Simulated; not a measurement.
# PbO (honeycomb monolayer): band gap by G0W0 on PBE

How far does one-shot GW move the PBE gap of PbO (honeycomb monolayer)?

Program: an electronic-structure code. Level of theory: PBE, then G0W0 on it, plane waves, PAW. Results are calculated unless marked as measured.

## 1. Starting point

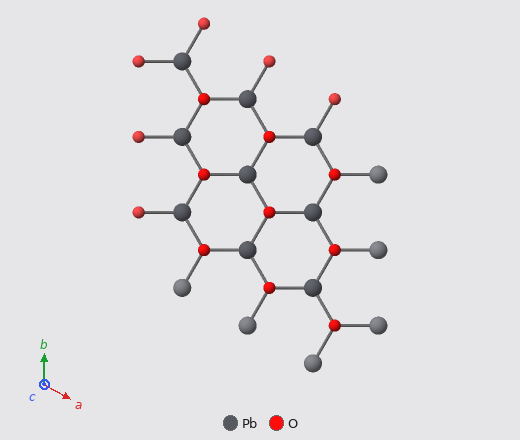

The starting structure, seen from above (lead dark grey, oxygen red). 3×3×1 cells are drawn. Some periodic images of atoms are drawn too.

The cell holds 2 atoms: 1 Pb and 1 O. Its edges and angles: a = 3.292 Å, b = 3.292 Å, c = 28.000 Å, α = 90.0°, β = 90.0°, γ = 120.0°. Vacuum lies along c.

The start is a generated structure, not a measured one. Spin-orbit coupling is left out unless a step names it. The default PAW set here is soft_2. Its files were made with PBE. The Coulomb interaction is cut off across the vacuum.

## 2. Relaxation

A relaxation at this level of theory: leftover forces would pass straight into the levels.

This step: DFT, PBE, plane waves, PAW.

input.yaml reads:

```yaml
crystal:
  lattice:
    - [3.2921299104, 0.0, 0.0]
    - [-1.6460649552, 2.851068135, 0.0]
    - [0.0, 0.0, 28.0]
  atoms:
    - { symbol: Pb, position: [0.3333333333, 0.6666666667, 0.4928571429] }
    - { symbol: O, position: [0.6666666667, 0.3333333333, 0.5071428571] }
  periodic: [true, true, false]
kpoints:
  mp_grid: { grid: [9, 9, 1] }
hamiltonian:
  xc: pbe
scf:
  occupations: { method: fermi_dirac, width: 0.02 }
relax:
  f_tol: 0.01
  max_steps: 100
  cell: {}
output:
  write_density: true
  write_potential: true
  elf: true
  volumetric_format: npy
```

Command:

```
$ dft run input.yaml --threads 4 --pin off --max-ram 13824MiB --backend cpu --events-out ev --progress --plain --runs-dir out
```

Numbers of over 12 decimals in the logs are rounded to 6 here.

Log:

```text
Engine: dft, aarch64-unknown-linux-gnu
Pseudopotentials: kind: paw
Pseudopotential: Pb, paw, valence charge 14, recommended cutoff 420 eV (normal), Pb.paw
Pseudopotential: O, paw, valence charge 6, recommended cutoff 420 eV (normal), O.paw
Functional definition: PBE
  parameter kappa = 0.804
  parameter beta = 0.066725
  exchange = pbe_x(kappa = kappa, mu = beta*pi^2/3)
  correlation = pbe_c(beta = beta)
Crystal: 2 atoms, lattice volume = 262.810 Å³
Basis set: ecut = 420 eV, 5205 PW (Γ), exchange–correlation on 48×48×384 points (8 copies of the dense FFT grid, shifted against one another)
Bands: 14, of which v1, the nominal top of the filled ones, is band 10 counted from 1 (9 counted from 0)
Symmetry: 6 space group operations
Space group: P3m1 (ITA 156), of the structure as read, at distance tolerance 6.4e-5 Å
k-points: 12 of 81 (time reversal used)
Non-local potential: Pb, projectors of the file, l = 0: 2, l = 1: 2, l = 2: 2, l = 3: 2
Non-local potential: O, projectors of the file, l = 0: 2, l = 1: 2, l = 2: 1
PAW form: soft (Blöchl's): semilocal exchange-correlation on the pseudo side does not see the compensation charge
PAW one-centre angular grid: Pb, 590 points (default); XC on 64 Gauss nodes
PAW one-centre angular grid: O, 110 points (default); XC on 64 Gauss nodes
Initial density: superposition of atomic densities (neutral atoms: chi_scale 0, normalization atom), corrected by the library's trained network
Initial wavefunctions: pseudopotential atomic-orbital guess
Functional: x = pbe(κ = 0.804, μ = 0.219515), c = pbe(β = 0.066725)
SCF iter   1: F=—  HF=-12469.513822 eV  |F-HF|=—  |Δ(HF+E_count)|=         —  Δρ=4.95e-3  dr2=6.29e-2  ethr=1.77e-3  ⟨swp⟩=14.5  Hψ=1926  notcnv=0
preconditioner: auto → none  [insulator: Δε(μ)=0.699 eV  Ē_g=17.056 eV  σ=0.020 eV  W_gap=1.00  n_scr=14 (ndim 8)  ℏωp=10.2 eV  f_vac=0.799  D(μ)=0.00/eV (n_scr^D=0)  ε∞_Penn≈1.4]
SCF iter   2: F=—  HF=-12469.510499 eV  |F-HF|=—  |Δ(HF+E_count)|=   3.32e-3  Δρ=2.94e-3  dr2=1.81e-2  ethr=3.14e-4  ⟨swp⟩=4.2  Hψ=522  notcnv=0
SCF iter   3: F=—  HF=-12469.511439 eV  |F-HF|=—  |Δ(HF+E_count)|=   9.40e-4  Δρ=1.76e-3  dr2=8.65e-3  ethr=9.07e-5  ⟨swp⟩=5.8  Hψ=529  notcnv=0
SCF iter   4: F=—  HF=-12469.510047 eV  |F-HF|=—  |Δ(HF+E_count)|=   1.39e-3  Δρ=2.65e-4  dr2=2.99e-4  ethr=4.32e-5  ⟨swp⟩=5.2  Hψ=429  notcnv=0
SCF iter   5: F=—  HF=-12469.510155 eV  |F-HF|=—  |Δ(HF+E_count)|=   1.08e-4  Δρ=2.50e-4  dr2=4.40e-4  ethr=1.50e-6  ⟨swp⟩=3.7  Hψ=512  notcnv=0
SCF iter   6: F=—  HF=-12469.510090 eV  |F-HF|=—  |Δ(HF+E_count)|=   6.51e-5  Δρ=6.20e-5  dr2=1.27e-5  ethr=1.50e-6  ⟨swp⟩=3.6  Hψ=358  notcnv=0
SCF iter   7: F=—  HF=-12469.510117 eV  |F-HF|=—  |Δ(HF+E_count)|=   2.75e-5  Δρ=1.30e-5  dr2=3.99e-7  ethr=6.36e-8  ⟨swp⟩=3.7  Hψ=427  notcnv=0
SCF iter   8: F=-12469.510118 eV  HF=-12469.510118 eV  |F-HF|=8.27e-9  |Δ(HF+E_count)|=   3.46e-7  Δρ=2.39e-6  dr2=8.14e-9  ethr=5.00e-10  ⟨swp⟩=15.4  Hψ=1618  notcnv=0
SCF 1 converged in 8 iterations: F = -12469.510118 eV  dr2 = 8.14e-9
  greatest PAW one-centre occupation: 0.981 electrons in one spin orbital (limit 2), on the Pb atom at site 0 (counted from 0), in its partial waves of l = 2
relax step   1: F+E_penalty+E_count = -12469.51011777 eV  Δ(F+E_penalty+E_count) = +0.000e0 eV  max|allowed force component| = 6.829e0 eV/Å  Δτ_max = 0.0000 Å  P = +35.807 N/m  Ω = 262.810 Å³  fix = [c, alpha, beta]  reactions: c +0.000 N/m  (8 SCF iters, dr2 threshold 1.00e-7 eV, accepted)
[... from here on, the SCF cycles and remarks between the steps are left out ...]
relax step   2: F+E_penalty+E_count = -12472.16920571 eV  Δ(F+E_penalty+E_count) = -2.659e0 eV  max|allowed force component| = 3.540e0 eV/Å  Δτ_max = 0.1952 Å  P = +12.508 N/m  Ω = 272.238 Å³  energy of the carried Pulay correction = -2.263e-3 eV  fix = [c, alpha, beta]  reactions: c +0.000 N/m  (10 SCF iters, dr2 threshold 2.00e-7 eV, accepted)
relax step   3: F+E_penalty+E_count = -12472.69928536 eV  Δ(F+E_penalty+E_count) = -5.301e-1 eV  max|allowed force component| = 7.139e-1 eV/Å  Δτ_max = 0.1947 Å  P = +2.786 N/m  Ω = 270.983 Å³  energy of the carried Pulay correction = -1.967e-3 eV  fix = [c, alpha, beta]  reactions: c +0.000 N/m  (10 SCF iters, dr2 threshold 2.00e-7 eV, accepted)
relax step   4: F+E_penalty+E_count = -12472.80928477 eV  Δ(F+E_penalty+E_count) = -1.100e-1 eV  max|allowed force component| = 1.546e-1 eV/Å  Δτ_max = 0.0673 Å  P = +2.492 N/m  Ω = 284.339 Å³  energy of the carried Pulay correction = -5.054e-3 eV  fix = [c, alpha, beta]  reactions: c +0.000 N/m  (7 SCF iters, dr2 threshold 2.00e-7 eV, accepted)
relax step   5: F+E_penalty+E_count = -12472.84867107 eV  Δ(F+E_penalty+E_count) = -3.939e-2 eV  max|allowed force component| = 1.813e-1 eV/Å  Δτ_max = 0.0277 Å  P = +1.308 N/m  Ω = 296.622 Å³  energy of the carried Pulay correction = -7.764e-3 eV  fix = [c, alpha, beta]  reactions: c +0.000 N/m  (7 SCF iters, dr2 threshold 2.00e-7 eV, accepted)
relax step   6: F+E_penalty+E_count = -12472.85993452 eV  Δ(F+E_penalty+E_count) = -1.126e-2 eV  max|allowed force component| = 4.493e-2 eV/Å  Δτ_max = 0.0099 Å  P = -0.038 N/m  Ω = 307.361 Å³  energy of the carried Pulay correction = -1.004e-2 eV  fix = [c, alpha, beta]  reactions: c -0.000 N/m  (7 SCF iters, dr2 threshold 2.00e-7 eV, accepted)
relax step   7: F+E_penalty+E_count = -12472.85996622 eV  Δ(F+E_penalty+E_count) = -3.170e-5 eV  max|allowed force component| = 6.735e-3 eV/Å  Δτ_max = 0.0048 Å  P = +0.015 N/m  Ω = 307.999 Å³  energy of the carried Pulay correction = -1.017e-2 eV  fix = [c, alpha, beta]  reactions: c +0.000 N/m  (6 SCF iters, dr2 threshold 1.26e-7 eV, accepted)
relax step   8: F+E_penalty+E_count = -12472.89283158 eV  Δ(F+E_penalty+E_count) = -3.287e-2 eV  max|allowed force component| = 8.161e-3 eV/Å  Δτ_max = 0.0000 Å  P = +0.531 N/m  Ω = 307.999 Å³  fix = [c, alpha, beta]  reactions: c +0.000 N/m  stress off target by 5.31e-1 N/m on what of the cell is left free  SCF on the basis re-selected at this cell (its energy is not comparable with the rows above)  (9 SCF iters)
relax step   9: F+E_penalty+E_count = -12472.89580495 eV  Δ(F+E_penalty+E_count) = -2.973e-3 eV  max|allowed force component| = 1.401e-2 eV/Å  Δτ_max = 0.0148 Å  P = +0.083 N/m  Ω = 315.145 Å³  energy of the carried Pulay correction = -1.926e-3 eV  fix = [c, alpha, beta]  reactions: c +0.000 N/m  (6 SCF iters, dr2 threshold 2.00e-7 eV, accepted)
relax step  10: F+E_penalty+E_count = -12472.89546988 eV  Δ(F+E_penalty+E_count) = +3.351e-4 eV  max|allowed force component| = 3.275e-3 eV/Å  Δτ_max = 0.0061 Å  P = +0.015 N/m  Ω = 317.216 Å³  energy of the carried Pulay correction = -2.550e-3 eV  fix = [c, alpha, beta]  reactions: c +0.000 N/m  (7 SCF iters, dr2 threshold 1.58e-8 eV, accepted)
relax step  11: F+E_penalty+E_count = -12472.89817735 eV  Δ(F+E_penalty+E_count) = -2.707e-3 eV  max|allowed force component| = 3.546e-3 eV/Å  Δτ_max = 0.0000 Å  P = +0.030 N/m  Ω = 317.216 Å³  fix = [c, alpha, beta]  reactions: c +0.000 N/m  stress off target by 3.03e-2 N/m on what of the cell is left free  SCF on the basis re-selected at this cell (its energy is not comparable with the rows above)  (7 SCF iters)
basis re-selected at this cell: Δ(F+E_penalty+E_count) = -2.707e-3 eV, ΔP = +0.015 N/m vs the last step (what re-selecting the basis moved, of the pressure what is left beyond the Pulay correction that the steps carried, after the strain that the cell walked since its last selection, with what the two solves' SCF thresholds leave and, on support functions, any second-order correction that the steps lacked; it is no measure of the basis error at this ecutwfc). The dense FFT grid was sized anew with the basis: this SCF ran on 25×25×192 points, the steps before it on 24×24×192, so part of this shift can come from that change (see relax.cell in the input reference). [rest of the remark cut]
WARN: The output density's exchange-correlation potential varies sharply where the density is thin. Do not read a vacuum level from v_tot or v_xc, or from such a field of the output density. On a cell that repeats whose density bears no net charge and no dipole along the vacuum's axis use v_es (v_loc + v_h of the components); under efield.dipole_correction with no amplitude use v_es + v_field, which holds any externa [...]
SCF converged after 7 iterations
Free energy (F): -12472.898177 eV
Harris-Foulkes:  -12472.898177 eV  (|F-HF|=2.10e-9)
Internal energy: -12472.898177 eV  (E = F + TS)
E sigma→0 (E₀):  -12472.898177 eV
Fermi energy:    -4.877672 eV
--- Per-component energies (eV) ---
  E_band       = -325.314161
  E_kinetic    = 461.627297
  E_local      = -21344.981062  (includes V_loc(G=0)·N_el)
  E_nonlocal   = 398.739361
  E_hartree    = 10377.472555
  E_xc         = -293.509468
  E_vxc        = -225.112294  (∫ρ·V_xc dr)
  E_paw        = -10563.695825  (= ΣΔE_a)
  E_vpaw       = -370.534978  (= ΣTr[D̂ρ^β])
  E_aug_tail   = 0.002390  (compensation charges beyond the density's cutoff)
  E_ewald      = 8491.446576
  E_smearing   = -0.000000  (= −TS)
  E_closure    = -0.000000  (closes the sum)
  Σ components = -12472.898177   (vs F -12472.898177, Δ=0.00e0)
--- Forces (eV/Å), atoms counted from 1 ---
  atom   1  Pb     0.00000000     0.00000000    -0.00354601
  atom   2  O      0.00000000     0.00000000     0.00354572
  max |Σ_I F_I| component: 2.92e-7 eV/Å
--- 2D stress c σ (N/m, compression-positive) ---
        0.030300      -0.000000      -0.000000
       -0.000000       0.030300      -0.000000
       -0.000000      -0.000000       0.000000
  P = ½ c Tr σ = 0.0303 N/m
--- Band table (eV; the first three rows and the last of 12) ---
  k-point 0: bands = [... 6 lower, -12.3096, -7.0758, -7.0758, -6.2555, -4.0205, -1.3773 (-1.4080°), -0.6367, 0.5325]
  k-point 1: bands = [... 6 lower, -12.2981, -7.4668, -7.1730, -6.0429, -3.6755, -1.1881 (-1.2185°), -0.4551, 0.6087]
  k-point 2: bands = [... 6 lower, -12.3277, -7.9640, -7.4159, -5.8501, -2.9141, -0.9315 (-0.9324°), -0.5142, 0.1470]
  k-point 11: bands = [... 6 lower, -12.6253, -9.1174, -7.3233, -5.9056, -2.0635, -1.1761, -0.2710, 2.8102]
  ° read free of the cell's end (the report's vacuum.weakly_bound_levels)
--- Relaxed structure (9 steps of the walk, 9 accepted, 2 SCFs on fresh bases) ---
  F+E_penalty+E_count = -12472.89817735 eV   max|allowed force component| = 3.546e-3 eV/Å   (the final SCF, on the basis selected at the relaxed cell)
  cell:  # Å, volume = 317.2164 Å³
    - [3.616875, 2.403596540990874e-17, 0]
    - [-1.808438, 3.132306, 0]
    - [0, 0, 28.0]
  atoms:
    - { symbol: Pb, position: [0.333333, 0.666667, 0.483593] }
    - { symbol: O, position: [0.666667, 0.333333, 0.516407] }
```

Elapsed: 17 s, on 4 threads of Arm Neoverse V1, shared host; peak memory 0.55 GiB.

Step by step:

```tsv
step	energy less that of the first step (eV)	largest force component (eV/Å)	volume (Å³)
1	0.0000	6.8294	262.81
2	-2.6591	3.5396	272.24
3	-3.1892	0.7139	270.98
4	-3.2992	0.1546	284.34
5	-3.3386	0.1813	296.62
6	-3.3498	0.0449	307.36
7	-3.3498	0.0067	308.00
8*	-3.3827	0.0082	308.00
9	-3.3857	0.0140	315.15
10	-3.3854	0.0033	317.22
11*	-3.3881	0.0035	317.22
```

Relaxation steps marked * repeat the geometry before them on a plane-wave basis chosen anew for their cell, so energy and pressure can jump there.

The run keeps the 6 symmetry operations that it works with, so distortions that break them were not tested.

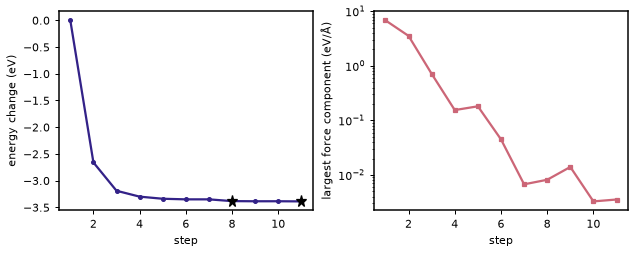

Energy and largest force along the relaxation. Stars mark steps on a basis chosen anew.

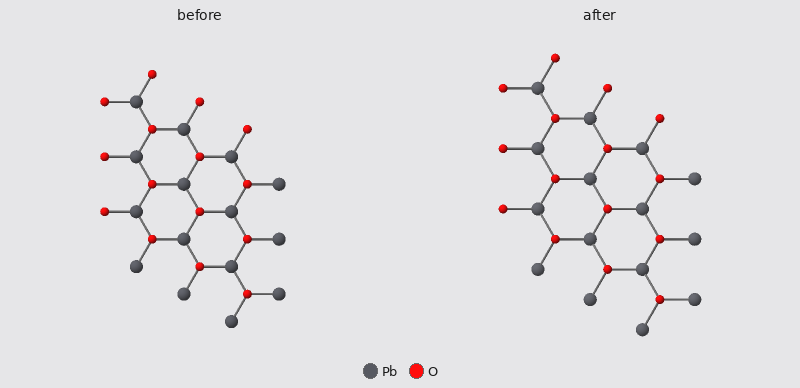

The structure before and after the relaxation, drawn at the same scale.

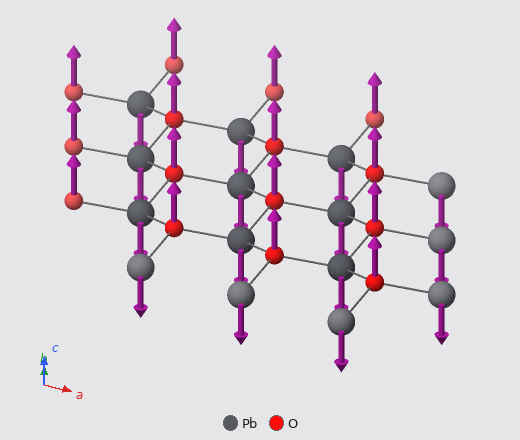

Displacements in the relaxation, exaggerated, measured against the changing cell; the longest in the cell stands for 0.26 Å. 3×3×1 cells are drawn. Some periodic images of atoms are drawn too.

```tsv
cell as run	before	after	change
a (Å)	3.292	3.617	+9.9 %
b (Å)	3.292	3.617	+9.9 %
```

The atoms that moved most (Å, along periodic axes as changes of fractional coordinates times the final cell, across vacuum about the mean position):

```tsv
atom	dx	dy	dz	length
Pb1	0.000	0.000	-0.259	0.259
O2	0.000	0.000	0.259	0.259
```

Final coordinates:

```cif
data_structure
_symmetry_space_group_name_H-M 'P 1'
_symmetry_Int_Tables_number 1
_cell_length_a 3.6169
_cell_length_b 3.6169
_cell_length_c 28.0000
_cell_angle_alpha 90.000
_cell_angle_beta 90.000
_cell_angle_gamma 120.000
_cell_volume 317.22
loop_
_atom_site_label
_atom_site_type_symbol
_atom_site_fract_x
_atom_site_fract_y
_atom_site_fract_z
_atom_site_occupancy
Pb1 Pb 0.33333 0.66667 0.48359 1
O2 O 0.66667 0.33333 0.51641 1
```

## 3. Bands along the symmetry lines

The cheap functional maps the bands first; the places of the edges decide which points the dearer methods must see.

The cell differs from the one that the last finished run ended in (c 28.000 → 25.000 Å).

input.yaml reads:

```yaml
crystal:
  lattice:
    - [3.616875005, 0.0, 0.0]
    - [-1.8084375025, 3.1323056367, 0.0]
    - [0.0, 0.0, 25.0]
  atoms:
    - { symbol: Pb, position: [0.3333333333, 0.6666666667, 0.4816239087] }
    - { symbol: O, position: [0.6666666667, 0.3333333333, 0.5183760913] }
  periodic: [true, true, false]
kpoints:
  mp_grid: { grid: [6, 6, 1] }
  band_path:
    path:
      - [0, 0, 0]
      - [0.5, 0, 0]
      - [0.3333333333333, 0.3333333333333, 0]
      - [0, 0, 0]
    npoints: 10
hamiltonian:
  xc: pbe
scf:
  occupations: { method: fermi_dirac, width: 0.02 }
  n_extra_bands: 4
output:
  eigenvalues: true
  forces: true
  stress: true
  write_density: true
  write_potential: true
  elf: true
  volumetric_format: npy
```

Log:

```text
[...]
Crystal: 2 atoms, lattice volume = 283.229 Å³
Basis set: ecut = 420 eV, 5507 PW (Γ), exchange–correlation on 50×50×360 points (8 copies of the dense FFT grid, shifted against one another)
Bands: 14, of which v1, the nominal top of the filled ones, is band 10 counted from 1 (9 counted from 0)
Symmetry: 6 space group operations
[...]
k-points: 7 of 36 (time reversal used)
[...]
SCF iter   1: F=—  HF=-12472.898325 eV  |F-HF|=—  |Δ(HF+E_count)|=         —  Δρ=2.02e-3  dr2=1.72e-2  ethr=1.77e-3  ⟨swp⟩=10.7  Hψ=884  notcnv=0
[...]
SCF iter   7: F=-12472.898006 eV  HF=-12472.898006 eV  |F-HF|=7.57e-8  |Δ(HF+E_count)|=   2.77e-6  Δρ=4.13e-6  dr2=3.44e-8  ethr=5.00e-10  ⟨swp⟩=21.0  Hψ=1082  notcnv=0
SCF 1 converged in 7 iterations: F = -12472.898006 eV  dr2 = 3.44e-8
[...]
NSCF: frozen V_eff on 31 k-points
[...]
SCF converged after 7 iterations
Free energy (F): -12472.898006 eV
[...]
Internal energy: -12472.898006 eV  (E = F + TS)
E sigma→0 (E₀):  -12472.898006 eV
Fermi energy:    -4.884224 eV
[...]
--- Forces (eV/Å), atoms counted from 1 ---
  atom   1  Pb     0.00000000    -0.00000000    -0.00233737
  atom   2  O      0.00000000     0.00000000     0.00221918
  max |Σ_I F_I| component: 1.18e-4 eV/Å
--- 2D stress c σ (N/m, compression-positive) ---
        0.031594      -0.000000       0.000000
       -0.000000       0.031594       0.000000
        0.000000       0.000000       0.000000
  P = ½ c Tr σ = 0.0316 N/m
--- Band table (eV; the first three rows and the last of 7) ---
  k-point 0: bands = [... 6 lower, -12.3097, -7.0755, -7.0755, -6.2554, -4.0207, -1.3580 (-1.4094°), -0.3831, 0.8646]
  k-point 1: bands = [... 6 lower, -12.3000, -7.7425, -7.2822, -5.9275, -3.3119, -0.9473 (-0.9928°), -0.1348, 0.1942]
  k-point 2: bands = [... 6 lower, -12.4908, -8.1309, -7.6865, -5.8231, -2.7366, -1.3827 (-1.3826°), 0.3376, 1.2564]
  k-point 6: bands = [... 6 lower, -12.6252, -9.1172, -7.3230, -5.9054, -2.0634, -1.1761, -0.2710, 2.8095]
  ° read free of the cell's end (the report's vacuum.weakly_bound_levels)
```

The job ended after 2.6 s (4 threads; peak memory 0.49 GiB; 9.6 s of CPU time).

The column dr2 measures how far the density is from self-consistency, as an energy; F and HF (Harris–Foulkes) agree once it is small.

Numbers from this step:

```
filled bands                    : 10
gap                             : 1.764 eV
valence top at                  : k = (0.200, 0.200, 0.000)
conduction bottom at            : Γ
least direct gap                : 2.235 eV
cell height                     : 25 Å
thickness between outer atoms   : 0.9188 Å
ionisation potential (top face) : 7.109 eV
electron affinity (top face)    : 5.345 eV
```

The gap is indirect, with the least direct gap 0.47 eV higher.

Electronic bands along the path, in eV, zero at the top of the highest nominally filled band:

```tsv
point	band 7	band 8	band 9	band 10	band 11	band 12	band 13	band 14
Γ	-6.53	-1.29	-1.29	-0.47	1.76	4.43	5.40	6.65
M	-6.93	-2.22	-2.10	-0.19	2.48	5.13	7.40	7.57
K	-6.84	-3.33	-1.54	-0.12	3.72	4.61	5.51	8.59
Γ	-6.53	-1.29	-1.29	-0.47	1.76	4.43	5.40	6.65
```

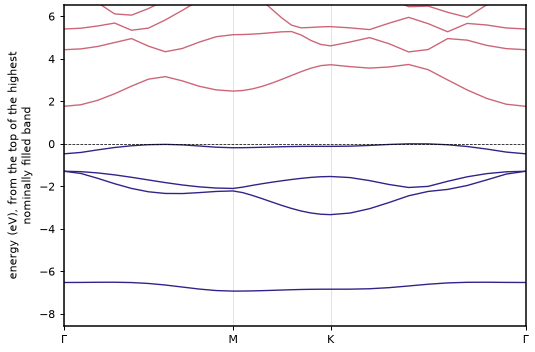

Electronic bands along the path; lines of filled and empty bands in two colours.

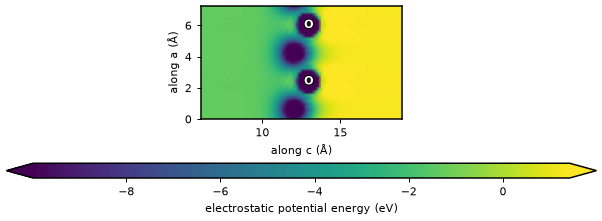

Electrostatic potential energy in the ca plane at fractional y = 0.333, with atoms of O within 0.2 Å of it. With pseudopotentials it is smooth inside the atoms' cores, unlike the true potential. The far vacuum is left out of the map.

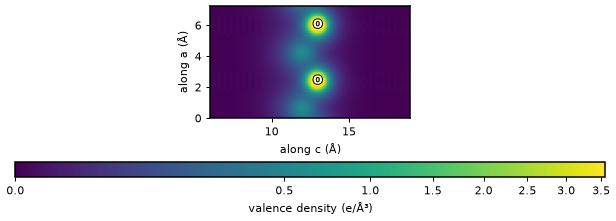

Valence density in the ca plane at fractional y = 0.333, with atoms of O within 0.2 Å of it. It is the smooth field of the valence electrons, not physical close to the nuclei. The colour scale is stretched toward low values. The far vacuum is left out of the map.

(Part 1 of 2 ends here.)

[Paths, hosts, dates, memory and timing lines, banners, echoed tables and standing remarks are left out of the program output.]

[Logs are printed without paths, hosts, clocks, repeated set-up lines and the standing remarks that a program may print on its own settings, such as how far it seeks lower states.]

[Runs of the session that timed out or met a known fault of the program may be left out.]

[Cells called generated may have been cut or substituted from an entry of the Crystallography Open Database or the Materials Project.]

[Hosts, paths, dates, database ids (printed as entryN), source tags and the programs' standing remarks are cut or masked in the printed files.]
